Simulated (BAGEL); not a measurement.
**CH6AlNS (SMILES [AlH2][NH]CS): HF/STO-3G (density fitting with qzvpp-jkfit)**

What is the vertical ionisation energy of CH6AlNS at HF/STO-3G (density fitting with qzvpp-jkfit)? 

Program for the calculation: BAGEL 1.2.2.

1 further run of the same task is left out (it didn't finish).

**1. The system as given**

CH6AlNS: 10 atoms, total charge 0, spin state singlet. SMILES: `[AlH2][NH]CS`. The coordinates come from a PBE0-D4/def2-TZVP relaxation. This is one conformer, not always the lowest.

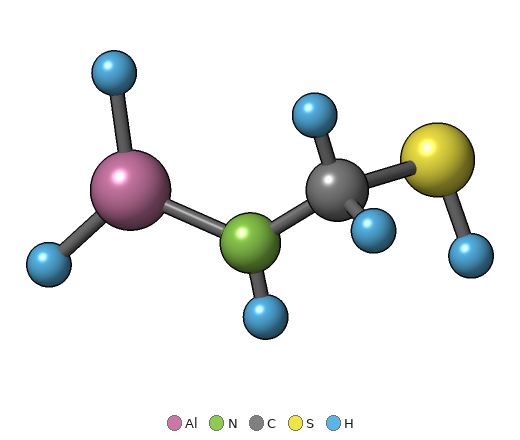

Viewed from a chosen angle; aluminium pink, nitrogen green, carbon grey, sulfur yellow, hydrogen blue.

**2. The energy at HF/STO-3G (density fitting with qzvpp-jkfit)**

hf.json

```json
{ "bagel" : [

{
  "title" : "molecule",
  "basis" : "sto-3g",
  "df_basis" : "qzvpp-jkfit",
  "angstrom" : true,
  "geometry" : [
    { "atom" : "Al", "xyz" : [      -0.786200,       1.757100,      -0.006600 ] },
    { "atom" : "N", "xyz" : [      -0.364000,       0.097300,       0.467400 ] },
    { "atom" : "C", "xyz" : [       0.811400,      -0.633200,       0.116600 ] },
    { "atom" : "S", "xyz" : [       0.643300,      -1.817100,      -1.276700 ] },
    { "atom" : "H", "xyz" : [       0.316000,       2.572100,      -0.796300 ] },
    { "atom" : "H", "xyz" : [      -2.202900,       2.302200,       0.436700 ] },
    { "atom" : "H", "xyz" : [      -1.038300,      -0.477100,       0.952700 ] },
    { "atom" : "H", "xyz" : [       1.223700,      -1.187300,       0.963000 ] },
    { "atom" : "H", "xyz" : [       1.587600,       0.052200,      -0.231400 ] },
    { "atom" : "H", "xyz" : [      -0.107700,      -2.717300,      -0.622400 ] }
  ]
},

{ "title" : "hf" },

{ "title" : "print", "file" : "orbitals.molden", "orbitals" : true }

]}
```

Started as:

```
$ BAGEL_NUM_THREADS=1 BAGEL hf.json > hf.out
```

Log:

```text
* using 1 threads per process

  ===============================================================
  ===============================================================

  *** Geometry ***

  { "atom" : "Al", "xyz" : [     -1.485703,      3.320438,     -0.012472 ] },
  { "atom" : "N", "xyz" : [     -0.687860,      0.183870,      0.883258 ] },
  { "atom" : "C", "xyz" : [      1.533324,     -1.196575,      0.220342 ] },
  { "atom" : "S", "xyz" : [      1.215661,     -3.433821,     -2.412613 ] },
  { "atom" : "H", "xyz" : [      0.597153,      4.860565,     -1.504789 ] },
  { "atom" : "H", "xyz" : [     -4.162878,      4.350527,      0.825243 ] },
  { "atom" : "H", "xyz" : [     -1.962103,     -0.901588,      1.800342 ] },
  { "atom" : "H", "xyz" : [      2.312458,     -2.243672,      1.819806 ] },
  { "atom" : "H", "xyz" : [      3.000129,      0.098644,     -0.437283 ] },
  { "atom" : "H", "xyz" : [     -0.203524,     -5.134953,     -1.176166 ] },

  Number of auxiliary basis functions:      516

  Since a DF basis is specified, we compute 2- and 3-index integrals:
    o Being stored without compression. Storage requirement is 0.005 GB

  Number of basis functions:       34
  Number of electrons      :       48

    * METHOD: MOLECULE                             0.17

  *** RHF ***

  === Nuclear Repulsion ===
   193.9928077957

      * DIIS with orbital gradients will be used.

  === RHF iteration (sto-3g) ===
      0       -726.76274466          0.01301067           0.02
      1       -726.83304369          0.00343958           0.02
      2       -726.83756844          0.00074727           0.02
      3       -726.83791094          0.00010341           0.02
      4       -726.83791930          0.00002433           0.02
      5       -726.83791968          0.00000696           0.02
      6       -726.83791973          0.00000137           0.02
      7       -726.83791973          0.00000033           0.02
      8       -726.83791973          0.00000006           0.02
      9       -726.83791973          0.00000002           0.02
     10       -726.83791973          0.00000001           0.02
    * SCF iteration converged.

    * Permanent dipole moment:
           (    0.297382,    -0.174470,    -0.424467) a.u.

    * METHOD: HF                                   0.32

    * METHOD: PRINT                                0.00

  ===============================================================
```

Wall time 0.66 s (1 thread of Arm Neoverse V2, shared host); peak memory 0.08 GiB.

**3. The doublet cation at the same level**

hf.json

```json
{ "bagel" : [

{
  "title" : "molecule",
  "basis" : "sto-3g",
  "df_basis" : "qzvpp-jkfit",
  "angstrom" : true,
  "geometry" : [
    { "atom" : "Al", "xyz" : [   -0.786200,    1.757100,   -0.006600 ] },
    { "atom" : "N", "xyz" : [   -0.364000,    0.097300,    0.467400 ] },
    { "atom" : "C", "xyz" : [    0.811400,   -0.633200,    0.116600 ] },
    { "atom" : "S", "xyz" : [    0.643300,   -1.817100,   -1.276700 ] },
    { "atom" : "H", "xyz" : [    0.316000,    2.572100,   -0.796300 ] },
    { "atom" : "H", "xyz" : [   -2.202900,    2.302200,    0.436700 ] },
    { "atom" : "H", "xyz" : [   -1.038300,   -0.477100,    0.952700 ] },
    { "atom" : "H", "xyz" : [    1.223700,   -1.187300,    0.963000 ] },
    { "atom" : "H", "xyz" : [    1.587600,    0.052200,   -0.231400 ] },
    { "atom" : "H", "xyz" : [   -0.107700,   -2.717300,   -0.622400 ] }
  ]
},
{ "title" : "uhf", "charge" : 1, "nopen" : 1 },
{ "title" : "print", "file" : "orbitals.molden", "orbitals" : true }

]}
```

Started as:

```
$ BAGEL_NUM_THREADS=1 BAGEL hf.json > hf.out
```

Log:

```text
* using 1 threads per process

  ===============================================================
  ===============================================================

  *** Geometry ***

  { "atom" : "Al", "xyz" : [     -1.485703,      3.320438,     -0.012472 ] },
  { "atom" : "N", "xyz" : [     -0.687860,      0.183870,      0.883258 ] },
  { "atom" : "C", "xyz" : [      1.533324,     -1.196575,      0.220342 ] },
  { "atom" : "S", "xyz" : [      1.215661,     -3.433821,     -2.412613 ] },
  { "atom" : "H", "xyz" : [      0.597153,      4.860565,     -1.504789 ] },
  { "atom" : "H", "xyz" : [     -4.162878,      4.350527,      0.825243 ] },
  { "atom" : "H", "xyz" : [     -1.962103,     -0.901588,      1.800342 ] },
  { "atom" : "H", "xyz" : [      2.312458,     -2.243672,      1.819806 ] },
  { "atom" : "H", "xyz" : [      3.000129,      0.098644,     -0.437283 ] },
  { "atom" : "H", "xyz" : [     -0.203524,     -5.134953,     -1.176166 ] },

  Number of auxiliary basis functions:      516

  Since a DF basis is specified, we compute 2- and 3-index integrals:
    o Being stored without compression. Storage requirement is 0.005 GB

  Number of basis functions:       34
  Number of electrons      :       48

    * METHOD: MOLECULE                             0.17

  *** Open-shell HF ***

  === Nuclear Repulsion ===
   193.9928077957

      * DIIS with orbital gradients will be used.

  === UHF iteration (sto-3g) ===
      0       -726.56244450          0.02426606           0.04
      1       -726.63171067          0.00778658           0.04
      2       -726.64356452          0.00492795           0.04
      3       -726.64807970          0.00274148           0.04
      4       -726.65425177          0.00244097           0.04
      5       -726.66032432          0.00140530           0.04
      6       -726.66280066          0.00081223           0.04
      7       -726.66355424          0.00045046           0.04
      8       -726.66375826          0.00030147           0.04
      9       -726.66375769          0.00026854           0.04
     10       -726.66378108          0.00005375           0.04
     11       -726.66378267          0.00002315           0.04
     12       -726.66378294          0.00000968           0.04
     13       -726.66378303          0.00000406           0.04
     14       -726.66378304          0.00000144           0.04
     15       -726.66378304          0.00000054           0.04
     16       -726.66378304          0.00000032           0.05
     17       -726.66378304          0.00000009           0.05
     18       -726.66378304          0.00000003           0.04
     19       -726.66378304          0.00000001           0.04
     20       -726.66378304          0.00000000           0.04
    * SCF iteration converged.

    * S^2 (UHF) is 0.7670

    * Permanent dipole moment:
           (    0.828568,    -0.458231,    -1.275856) a.u.

    * METHOD: UHF                                  0.99

    * METHOD: PRINT                                0.00

  ===============================================================
```

It took 1.3 s on 1 thread of Arm Neoverse V2, shared host; peak memory 0.08 GiB.

**4. Outcome**

At HF/STO-3G (density fitting with qzvpp-jkfit):

| quantity | value |
| --- | --- |
| singlet CH6AlNS: total energy | -726.83792 Eh |
| singlet CH6AlNS: dipole moment | 1.39 D |
| singlet CH6AlNS: HOMO energy | -6.63 eV |
| singlet CH6AlNS: LUMO energy | 9.40 eV |
| singlet CH6AlNS: HOMO–LUMO gap | 16.03 eV |
| doublet cation: total energy | -726.66378 Eh |
| doublet cation: ⟨S²⟩ | 0.767 |
| vertical ionisation energy (to the doublet cation) | 4.739 eV |

What this shows: The vertical ionisation energy comes to 4.74 eV (109 kcal/mol). The negative HOMO energy of the first species, 6.63 eV, lies 1.89 eV above that difference. In a minimal basis such a difference can be off by several eV, whatever the method.
